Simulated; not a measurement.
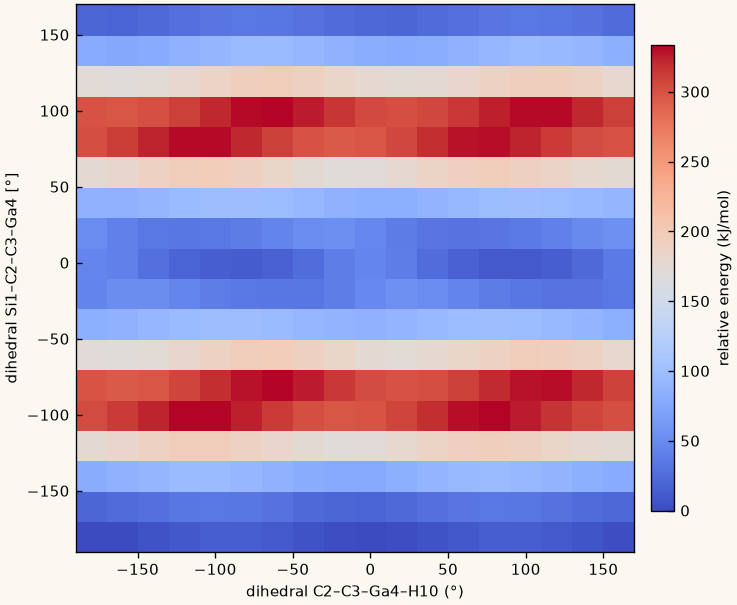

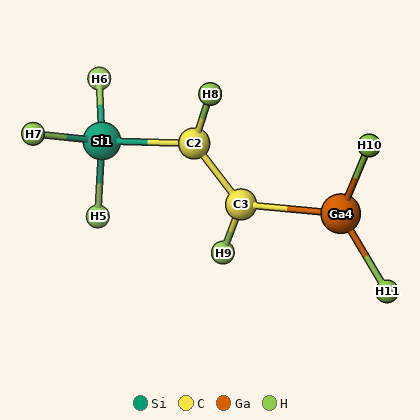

Energy landscape of C2H7GaSi, SMILES [SiH3]C=[CH][GaH2]. 
- Coordinates scanned: (1) dihedral C2–C3–Ga4–H10; (2) dihedral Si1–C2–C3–Ga4.
- Nothing is relaxed (all other coordinates rigid).
- The scan uses an 18 × 18 grid.
- Points are written as (first, second).
- All energies are given in kJ/mol relative to the lowest grid point.
- The dihedral twists a double bond; near 90° a spin-restricted reference is unreliable.
- Method: RHF/def2-SVP.

Drawn: one coloured cell a grid point. The second picture is the structure at the lowest point.

Summarise what can be read from the map.

Answer. The lowest grid point is at (0°, −180°). The same energy is found at (−180°, −180°). Some other grid points that lie below all their computed neighbours, which need not make them true minima: (100°, 0°) (11 kJ/mol higher); (−80°, 0°) (13 kJ/mol higher). The highest grid point, (−60°, 100°), lies 333 kJ/mol above the lowest.

Time for the 324 points that were run: 17 min on 1 thread of Arm Neoverse V2, with other jobs on the host.
